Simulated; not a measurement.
# I(V) of Zn(0001) / 6.0 Å vacuum / Re(0001)

Wanted: I(V), the biased transmission and the potential profile of Zn(0001) / 6.0 Å vacuum / Re(0001).

Method: plane-wave DFT, PBE, PAW files; density and current solved under bias between two reservoirs (Landauer), atoms on ideal sites; PAW set soft_1.

### Step 1. The starting structure

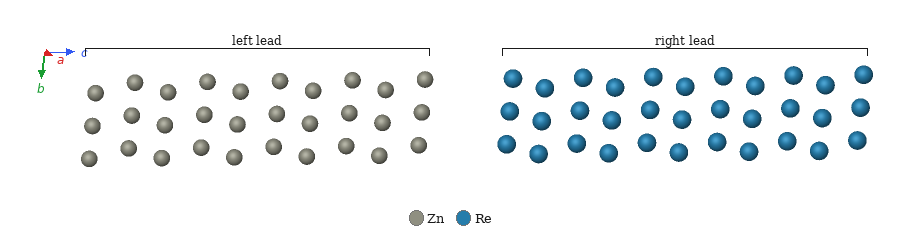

The starting structure, seen from the side, with the c axis across the page (zinc grey, rhenium blue). 1×3×1 cells are drawn.

The cell holds 21 atoms: 10 Zn and 11 Re. Its edges and angles: a = 2.665 Å, b = 2.665 Å, c = 66.186 Å, α = 90.0°, β = 90.0°, γ = 120.0°. It derives from Zn and Re. Regions: left lead, 10 atoms (10 Zn); right lead, 11 atoms (11 Re). Vacuum lies along c.

### Step 2. The bias sweep

The density is solved on a 8×8 mesh with one point along the slab's normal, since vacuum closes the cell; the transmission takes a finer 18×18 mesh, because tunnelling weighs small parts of the zone. The current is taken at 300 K, and the energy step of 0.036 eV resolves that Fermi function; the density is filled with the wider smearing of 0.1 eV, which the coarser mesh needs. The outer part of each lead acts as a reservoir. Both signs of the bias are run because the two electrodes differ.

Input file input.yaml:

```yaml
crystal:
  lattice:
    - [2.6648, 0.0, 0.0]
    - [-1.3324, 2.307784496, 0.0]
    - [0.0, 0.0, 66.1861558767]
  atoms:
    - { symbol: Zn, position: [0.3333333333, 0.6666666667, 0.1057622989] }
    - { symbol: Zn, position: [0.6666666667, 0.3333333333, 0.1431318963] }
    - { symbol: Zn, position: [0.3333333333, 0.6666666667, 0.1805014937] }
    - { symbol: Zn, position: [0.6666666667, 0.3333333333, 0.2178710912] }
    - { symbol: Zn, position: [0.3333333333, 0.6666666667, 0.2552406886] }
    - { symbol: Zn, position: [0.6666666667, 0.3333333333, 0.292610286] }
    - { symbol: Zn, position: [0.3333333333, 0.6666666667, 0.3299798834] }
    - { symbol: Zn, position: [0.6666666667, 0.3333333333, 0.3673494808] }
    - { symbol: Zn, position: [0.3333333333, 0.6666666667, 0.4047190783] }
    - { symbol: Zn, position: [0.6666666667, 0.3333333333, 0.4420886757] }
    - { symbol: Re, position: [0.6666666667, 0.3333333333, 0.5327420747] }
    - { symbol: Re, position: [0.3333333333, 0.6666666667, 0.5688916374] }
    - { symbol: Re, position: [0.6666666667, 0.3333333333, 0.6050412] }
    - { symbol: Re, position: [0.3333333333, 0.6666666667, 0.6411907626] }
    - { symbol: Re, position: [0.6666666667, 0.3333333333, 0.6773403253] }
    - { symbol: Re, position: [0.3333333333, 0.6666666667, 0.7134898879] }
    - { symbol: Re, position: [0.6666666667, 0.3333333333, 0.7496394506] }
    - { symbol: Re, position: [0.3333333333, 0.6666666667, 0.7857890132] }
    - { symbol: Re, position: [0.6666666667, 0.3333333333, 0.8219385758] }
    - { symbol: Re, position: [0.3333333333, 0.6666666667, 0.8580881385] }
    - { symbol: Re, position: [0.6666666667, 0.3333333333, 0.8942377011] }
kpoints:
  mp_grid: { grid: [8, 8, 1] }
hamiltonian:
  xc: pbe
  pseudopotentials: { kind: paw, paw: { folder: soft_1 } }
scf:
  occupations: { method: fermi_dirac, width: 0.1 }
  max_iter: 80
output:
  current_voltage:
    leads: [[4, 6], [14, 16]]
    bias: [0.5, -0.5, 1.0, -1.0]
    kmesh: [18, 18]
    de: 0.036
    electrode_ends: [9, 10]
  write_potential: true
  write_density: true
  volumetric_format: npy
  elf: true
```

Started as:

```sh
dft run input.yaml --threads 4 --pin off --max-ram 15360MiB --backend cpu --events-out ev --progress --plain --runs-dir out
```

Numbers of over 12 decimals in the logs are rounded to 6 here.

The log of the run:

```text
Engine: dft, aarch64-unknown-linux-gnu
Pseudopotentials: kind: paw
Pseudopotential: Zn, paw, valence charge 12, recommended cutoff 420 eV (normal), soft_1/Zn.paw
Pseudopotential: Re, paw, valence charge 15, recommended cutoff 420 eV (normal), soft_1/Re.paw
Functional definition: PBE
  parameter kappa = 0.804
  parameter beta = 0.066725
  exchange = pbe_x(kappa = kappa, mu = beta*pi^2/3)
  correlation = pbe_c(beta = beta)
Crystal: 21 atoms, lattice volume = 407.031 Å³
Basis set: ecut = 420 eV, 8111 PW (Γ)
Bands: 171, of which v1, the nominal top of the filled ones, is band 143 counted from 1 (142 counted from 0)
Symmetry: 6 space group operations
Space group: P3m1 (ITA 156), of the structure as read, at distance tolerance 7.4e-5 Å
k-points: 10 of 64 (time reversal used)
Non-local potential: Zn, projectors of the file, l = 0: 2, l = 1: 2, l = 2: 3, l = 3: 1
Non-local potential: Re, projectors of the file, l = 0: 3, l = 1: 2, l = 2: 2, l = 3: 1
PAW form: soft (Blöchl's): semilocal exchange-correlation on the pseudo side does not see the compensation charge
PAW one-centre angular grid: Zn, 590 points (default); XC on 64 Gauss nodes
PAW one-centre angular grid: Re, 590 points (default); XC on 64 Gauss nodes
Initial wavefunctions: pseudopotential atomic-orbital guess
Functional: x = pbe(κ = 0.804, μ = 0.219515), c = pbe(β = 0.066725)
SCF iter   1: F=—  HF=-152763.632962 eV  |F-HF|=—  |Δ(HF+E_count)|=         —  Δρ=6.87e-2  dr2=5.93e3  ethr=3.10e-3  ⟨swp⟩=7.8  Hψ=7836  notcnv=0  defer=6
preconditioner: auto → LDOS  [metal: Δε(μ)=0.015 eV  Ē_g=6.572 eV  σ=0.100 eV  W_gap=0.04  n_scr=54 (ndim 8)  ℏωp=25.8 eV  f_vac=0.202  D(μ)=12.01/eV (n_scr^D=48)  β→1.0]
SCF iter   2: F=—  HF=-152753.053691 eV  |F-HF|=—  |Δ(HF+E_count)|=    1.06e1  Δρ=6.71e-2  dr2=1.03e2  ethr=3.10e-3  ⟨swp⟩=3.7  Hψ=4108  notcnv=0  defer=53
SCF iter   3: F=—  HF=-152749.555090 eV  |F-HF|=—  |Δ(HF+E_count)|=    3.50e0  Δρ=3.58e-2  dr2=6.14e0  ethr=3.10e-3  ⟨swp⟩=3.5  Hψ=4042  notcnv=0  defer=30
SCF iter   4: F=—  HF=-152748.313128 eV  |F-HF|=—  |Δ(HF+E_count)|=    1.24e0  Δρ=1.04e-2  dr2=5.60e0  ethr=2.15e-3  ⟨swp⟩=2.2  Hψ=3152  notcnv=0  defer=35
SCF iter   5: F=—  HF=-152748.246723 eV  |F-HF|=—  |Δ(HF+E_count)|=   6.64e-2  Δρ=3.31e-3  dr2=7.25e-1  ethr=1.97e-3  ⟨swp⟩=1.9  Hψ=2082  notcnv=0  defer=35
SCF iter   6: F=—  HF=-152748.241455 eV  |F-HF|=—  |Δ(HF+E_count)|=   5.27e-3  Δρ=1.03e-3  dr2=1.09e-2  ethr=2.54e-4  ⟨swp⟩=1.8  Hψ=2047  notcnv=0  defer=36
SCF iter   7: F=—  HF=-152748.239515 eV  |F-HF|=—  |Δ(HF+E_count)|=   1.94e-3  Δρ=2.38e-4  dr2=2.57e-3  ethr=3.83e-6  ⟨swp⟩=2.3  Hψ=2690  notcnv=0  defer=36
SCF iter   8: F=—  HF=-152748.239553 eV  |F-HF|=—  |Δ(HF+E_count)|=   3.83e-5  Δρ=9.78e-5  dr2=3.32e-4  ethr=9.03e-7  ⟨swp⟩=1.5  Hψ=1848  notcnv=0  defer=36
SCF iter   9: F=—  HF=-152748.239588 eV  |F-HF|=—  |Δ(HF+E_count)|=   3.52e-5  Δρ=4.47e-5  dr2=5.68e-5  ethr=1.16e-7  ⟨swp⟩=2.0  Hψ=2374  notcnv=0  defer=36
SCF iter  10: F=—  HF=-152748.239865 eV  |F-HF|=—  |Δ(HF+E_count)|=   2.77e-4  Δρ=3.34e-5  dr2=1.11e-5  ethr=1.99e-8  ⟨swp⟩=2.0  Hψ=2498  notcnv=0  defer=35
SCF iter  11: F=—  HF=-152748.239864 eV  |F-HF|=—  |Δ(HF+E_count)|=   6.86e-7  Δρ=9.59e-6  dr2=6.97e-7  ethr=3.89e-9  ⟨swp⟩=2.1  Hψ=2484  notcnv=0  defer=35
SCF iter  12: F=—  HF=-152748.239864 eV  |F-HF|=—  |Δ(HF+E_count)|=   1.39e-8  Δρ=4.16e-6  dr2=3.89e-7  ethr=3.51e-11  ⟨swp⟩=13.8  Hψ=7605  notcnv=0
SCF iter  13: F=-152748.239864 eV  HF=-152748.239864 eV  |F-HF|=1.62e-8  |Δ(HF+E_count)|=   7.65e-9  Δρ=1.99e-6  dr2=2.24e-8  ethr=3.51e-11  ⟨swp⟩=2.0  Hψ=4029  notcnv=0
SCF 1 converged in 13 iterations: F = -152748.239864 eV  dr2 = 2.24e-8
  greatest PAW one-centre occupation: 1.000 electrons in one spin orbital (limit 2), on the Re atom at site 14 (counted from 0), in its partial waves of l = 0
bias +0 V, iteration  1: dr2 1.07e-1 eV, mean Fermi level 12.6883 eV
bias +0 V, iteration  2: dr2 1.12e-3 eV, mean Fermi level 12.6843 eV
bias +0 V, iteration  3: dr2 1.19e-3 eV, mean Fermi level 12.6854 eV
bias +0 V, iteration  4: dr2 4.79e-5 eV, mean Fermi level 12.6851 eV
bias +0 V, iteration  5: dr2 5.60e-6 eV, mean Fermi level 12.6851 eV
bias +0 V, iteration  6: dr2 7.24e-7 eV, mean Fermi level 12.6852 eV
bias +0 V, iteration  7: dr2 1.65e-7 eV, mean Fermi level 12.6852 eV
bias +0 V, iteration  8: dr2 9.82e-9 eV, mean Fermi level 12.6852 eV
bias +0.5 V, iteration  1: dr2 1.19e2 eV, mean Fermi level 12.8445 eV
bias +0.5 V, iteration  2: dr2 3.12e1 eV, mean Fermi level 12.7632 eV
bias +0.5 V, iteration  3: dr2 1.01e0 eV, mean Fermi level 12.7079 eV
bias +0.5 V, iteration  4: dr2 1.71e-2 eV, mean Fermi level 12.6948 eV
bias +0.5 V, iteration  5: dr2 6.18e-4 eV, mean Fermi level 12.6943 eV
bias +0.5 V, iteration  6: dr2 1.89e-5 eV, mean Fermi level 12.6940 eV
bias +0.5 V, iteration  7: dr2 1.43e-5 eV, mean Fermi level 12.6939 eV
bias +0.5 V, iteration  8: dr2 1.84e-6 eV, mean Fermi level 12.6940 eV
bias +0.5 V, iteration  9: dr2 1.64e-7 eV, mean Fermi level 12.6940 eV
bias +0.5 V, iteration 10: dr2 1.98e-7 eV, mean Fermi level 12.6940 eV
bias +0.5 V, iteration 11: dr2 3.32e-9 eV, mean Fermi level 12.6940 eV
bias -0.5 V, iteration  1: dr2 1.86e-3 eV, mean Fermi level 12.6767 eV
bias -0.5 V, iteration  2: dr2 1.07e-4 eV, mean Fermi level 12.6772 eV
bias -0.5 V, iteration  3: dr2 1.19e-5 eV, mean Fermi level 12.6778 eV
bias -0.5 V, iteration  4: dr2 1.67e-6 eV, mean Fermi level 12.6778 eV
bias -0.5 V, iteration  5: dr2 1.92e-7 eV, mean Fermi level 12.6779 eV
[...]
bias -1 V, iteration  1: dr2 2.27e-2 eV, mean Fermi level 12.6686 eV
bias -1 V, iteration  2: dr2 2.04e-4 eV, mean Fermi level 12.6701 eV
bias -1 V, iteration  3: dr2 5.11e-5 eV, mean Fermi level 12.6712 eV
bias -1 V, iteration  4: dr2 1.33e-5 eV, mean Fermi level 12.6712 eV
bias -1 V, iteration  5: dr2 4.12e-6 eV, mean Fermi level 12.6713 eV
bias -1 V, iteration  6: dr2 6.90e-7 eV, mean Fermi level 12.6713 eV
bias -1 V, iteration  7: dr2 1.15e-7 eV, mean Fermi level 12.6714 eV
bias -1 V, iteration  8: dr2 4.58e-9 eV, mean Fermi level 12.6714 eV
transmission: 152 of 1517 steps passed
transmission: 304 of 1517 steps passed
[...]
transmission: 1554 of 1554 steps passed
WARN: The output density's exchange-correlation potential varies sharply where the density is thin. Do not read a vacuum level from v_tot or v_xc, or from such a field of the output density. On a cell that repeats whose density bears no net charge and no dipole along the vacuum's axis use v_es (v_loc + v_h of the components); under efield.dipole_correction with no amplitude use v_es + v_field, which holds any externa [...]
SCF converged after 13 iterations
Free energy (F): -152748.239864 eV
Harris-Foulkes:  -152748.239864 eV  (|F-HF|=1.62e-8)
Internal energy: -152747.750558 eV  (E = F + TS)
E sigma→0 (E₀):  -152747.995211 eV
Entropy (-TS):   -0.489306 eV (-23.300 meV/atom)
Fermi energy:    12.685392 eV
--- Per-component energies (eV) ---
  E_band       = -1985.124987
  E_kinetic    = 7224.009016
  E_local      = -434125.605772  (includes V_loc(G=0)·N_el)
  E_nonlocal   = 9054.261407
  E_hartree    = 212700.283470
  E_xc         = -4705.660354
  E_vxc        = -3700.129960  (∫ρ·V_xc dr)
  E_paw        = -114710.041572  (= ΣΔE_a)
  E_vpaw       = -5838.176719  (= ΣTr[D̂ρ^β])
  E_aug_tail   = -0.002082  (compensation charges beyond the density's cutoff)
  E_ewald      = 171815.005328
  E_smearing   = -0.489306  (= −TS)
  E_closure    = -0.000000  (closes the sum)
  Σ components = -152748.239864   (vs F -152748.239864, Δ=0.00e0)
--- Band table (eV; the first three rows and the last of 10) ---
  k-point 0: bands = [... 139 lower, 11.2458, 11.3538, 11.3538, 11.4334, 11.4334, 11.5064, 11.5064, 11.5687, ... 24 higher]
  k-point 1: bands = [... 139 lower, 11.5865, 11.6105, 11.6275, 11.6614, 11.6621, 11.7008, 11.7177, 11.8356, ... 24 higher]
  k-point 2: bands = [... 139 lower, 12.3476, 12.3961, 12.4063, 12.5166, 12.6795, 12.8249, 12.8655, 13.0593, ... 24 higher]
  k-point 9: bands = [... 139 lower, 12.5658, 12.5909, 12.7442, 12.9571, 12.9654, 13.1430, 13.6627, 14.0954, ... 24 higher]
--- Current–voltage curve ---
  leads      : [4, 6] from 7.00 to 29.26 and [14, 16] from 35.26 to 59.19 Å, reservoirs outside 21.17 and 43.96
  electrodes : end at 29.26 and 35.26 Å
  density    : 202 bands, filled at a thermal energy of 1.000e-1 eV; current at 300 K
  bias (V)   current (A)   every other point   every other energy   edges, levels   drop (V)   electrons moved   misfit (meV)   iterations
        +0      0.0000e0            0.0000e0             0.0000e0        0.0000e0     +0.000            0.00e0          101.7   8
      +0.5     1.4909e-7           1.0663e-7            1.5262e-7      6.1559e-11     +0.498           5.69e-3          101.8   11
      -0.5    -1.3982e-7          -1.9112e-7           -1.3978e-7       3.2916e-9     -0.497          -5.31e-3          101.5   7
        +1     2.6610e-7           2.2252e-7            2.6906e-7       6.1980e-9     +0.996           1.14e-2          102.9   7
        -1    -3.0216e-7          -3.1396e-7           -3.0190e-7       1.7211e-9     -0.993          -1.03e-2          101.8   8
  At 0 V the conductance is 3.5418e-7 S, 5.7592e12 S/m².
```

The job ended after 10 min (4 threads of Arm Neoverse V1, shared host; peak memory 2.3 GiB; 35 min of CPU time).

This step gave:

```
free energy                               : -152748.2399 eV
energy at zero smearing                   : -152747.9952 eV
Fermi energy                              : 12.69 eV
conductance at 0 V                        : 5.76e12 S/m²
conductance at 0 V per cell               : 0.004571 G₀
current at 0.5 V                          : 1.49e-7 A
voltage drop at 0.5 V                     : 0.4976 V
current at -0.5 V                         : -1.40e-7 A
voltage drop at -0.5 V                    : -0.4966 V
current at 1 V                            : 2.66e-7 A
voltage drop at 1 V                       : 0.9960 V
current at -1 V                           : -3.02e-7 A
voltage drop at -1 V                      : -0.9929 V
cell area                                 : 6.150 Å²
I/V at the lowest positive bias, per cell : 0.003848 G₀
```

Cell area 6.150 Å². The current through one cell, I by bias:

| bias (V) | current through one cell, I (nA) |
| --- | --- |
| -1.000 | -302 |
| -0.500 | -140 |
| 0.000 | 0 |
| 0.500 | 149 |
| 1.000 | 266 |

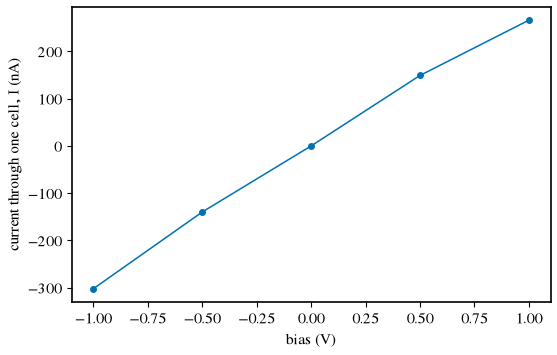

Current through one cell, I against bias.

Curves for up to five of the biases; the window between the two Fermi levels is ±V/2. The transmission per spin, zone mean by energy, zero at the mean Fermi level; read off at these points:

```csv
energy (eV),0 V,0.5 V,-0.5 V,1 V,-1 V
-0.60,-,-,-,0.00215,0.00174
-0.43,-,0.00249,0.00164,0.00467,0.00498
-0.40,-,0.00274,0.00171,0.00263,0.00263
-0.20,0.00281,0.00442,0.00281,0.00315,0.00179
0.00,0.00430,0.00397,0.00318,0.00635,0.00315
0.07,0.00975,0.00406,0.00399,0.00336,0.00311
0.20,0.00480,0.00384,0.00507,0.00339,0.00361
0.25,0.00515,0.00790,0.00510,0.00370,0.00441
0.32,-,0.00454,0.0120,0.00380,0.00521
0.40,-,0.00438,0.00512,0.00392,0.00626
0.60,-,-,-,0.00452,0.00605
```

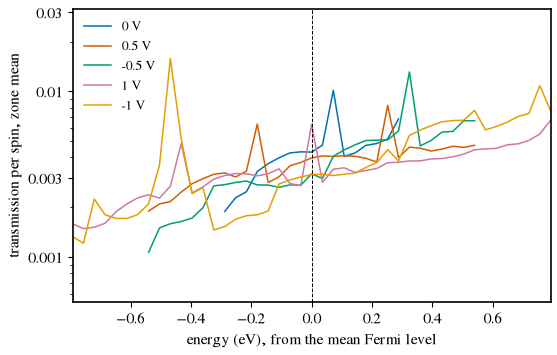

Transmission per spin, zone mean, plotted against energy.

The open channels of the leads at 0 V, zone mean by energy, zero at the Fermi level:

```csv
energy (eV),channels left,channels right
-0.288,0.688,1.50
-0.252,0.725,1.53
-0.216,0.688,1.52
-0.180,0.688,1.66
-0.144,0.651,1.65
-0.108,0.651,1.61
-0.072,0.651,1.57
-0.036,0.651,1.53
0.000,0.651,1.52
0.036,0.688,1.42
0.072,0.688,1.42
0.108,0.651,1.37
0.144,0.645,1.39
0.180,0.645,1.39
0.216,0.645,1.40
0.252,0.654,1.33
0.288,0.707,1.33
```

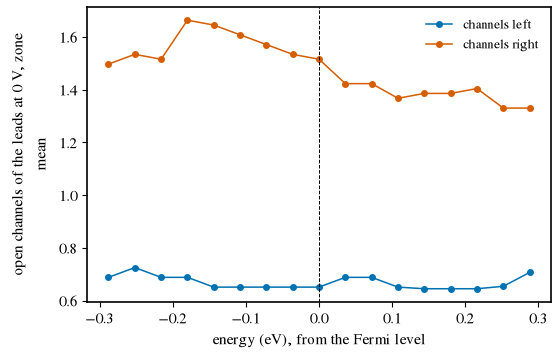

Open channels of the leads at 0 V, zone mean against energy.

Table of Hartree potential energy less that at 0 V, planar mean by z:

```csv
z (Å),0.5 V (eV),-0.5 V (eV),1 V (eV),-1 V (eV)
10,0.259,-0.258,0.519,-0.512
20,0.257,-0.253,0.515,-0.506
30,0.252,-0.251,0.505,-0.500
40,-0.241,0.242,-0.482,0.485
50,-0.241,0.243,-0.481,0.486
60,-0.241,0.243,-0.482,0.487
```

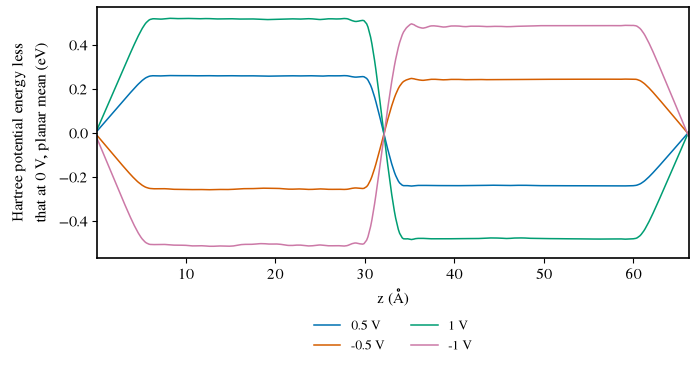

Hartree potential energy less that at 0 V, planar mean, plotted against z.

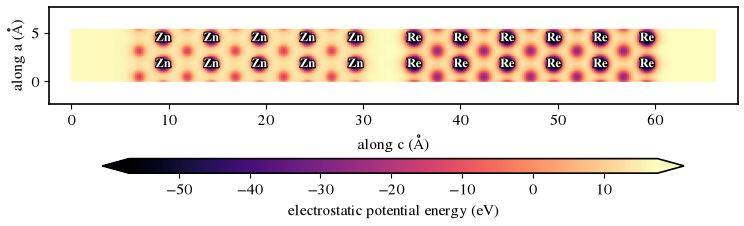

Electrostatic potential energy in the ca plane at fractional y = 0.333, with atoms of Zn and Re within 0.2 Å of it. With pseudopotentials it is smooth inside the atoms' cores, unlike the true potential.

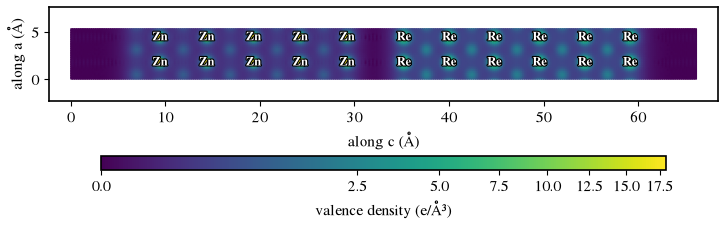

Valence density in the ca plane at fractional y = 0.333, with atoms of Zn and Re within 0.2 Å of it. It is the smooth field of the valence electrons, not physical close to the nuclei. The colour scale is stretched toward low values.

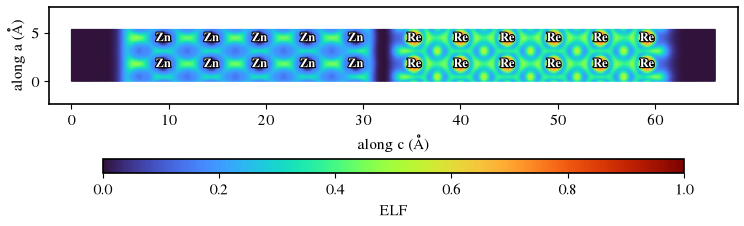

ELF in the ca plane at fractional y = 0.333, with atoms of Zn and Re within 0.2 Å of it. It is the smooth field of the valence electrons, not physical close to the nuclei.

The biased cycles converged, and the potential of a lead differs from one period to the next by at most 103 meV, more than the few hundredths of an eV wanted.

By hand: at 1 V the transmission averages 0.00345 per spin between −V/2 and V/2, so I ≈ G0 T V = 7.748×10⁻⁵ S × 0.00345 × 1 V = 2.7e-7 A, against 2.7e-7 A from the program's sum.

### Step 3. Differences of the sweep

This step: plane-wave DFT, PBE, PAW files; density and current solved under bias between two reservoirs (Landauer), differences of the sweep; PAW set soft_1.

The dI/dV by differences by bias:

```csv
bias (V),dI/dV by differences (G0 a cell)
-0.750,0.00419
-0.250,0.00361
0.250,0.00385
0.750,0.00302
```

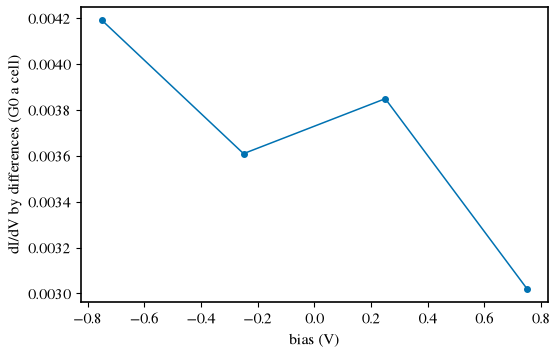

dI/dV by differences against bias.

Rectification, by row:

| \|V\| (V) | I(+V) / \|I(-V)\| |
| --- | --- |
| 0.5 | 1.066 |
| 1 | 0.8806 |

### Step 4. Summary of results

```
conductance at 0 V        : 5.8e12 S/m²
current density at -1 V   : -4.91e12 A/m²
current density at -0.5 V : -2.27e12 A/m²
current density at 0.5 V  : 2.42e12 A/m²
current density at 1 V    : 4.33e12 A/m²
voltage drop at 1 V       : 0.996 V
```

The junction passes 4.3e12 A/m² at 1 V and has a conductance of 5.8e12 S/m² at 0 V. With 0.0046 G0 per surface cell the junction is in the tunnelling regime. 99.6 % of the bias falls between the cuts in the two leads at 1 V, the rest at the reservoirs. From 0.5 to 1 V in size, I/V changes by a factor of 0.89 on the positive branch (near linear) and 1.1 on the negative one (near linear). The leads' potential fails to repeat by up to 103 meV, more than the few hundredths of an eV wanted. On every other k-point the current differs by up to 37 % (at -0.5 V), so the mesh isn't converged. Spin-orbit coupling is left out, which matters for Re. Re(0001) is compressed by 3.5 % in plane to fit Zn(0001), at its own atomic volume.

[Logs are printed without paths, hosts, clocks, repeated set-up lines and the standing remarks that a program may print on its own settings, such as how far it seeks lower states.]

[Hosts, paths, dates, database ids (printed as entryN), source tags and the programs' standing remarks are cut or masked in the printed files.]
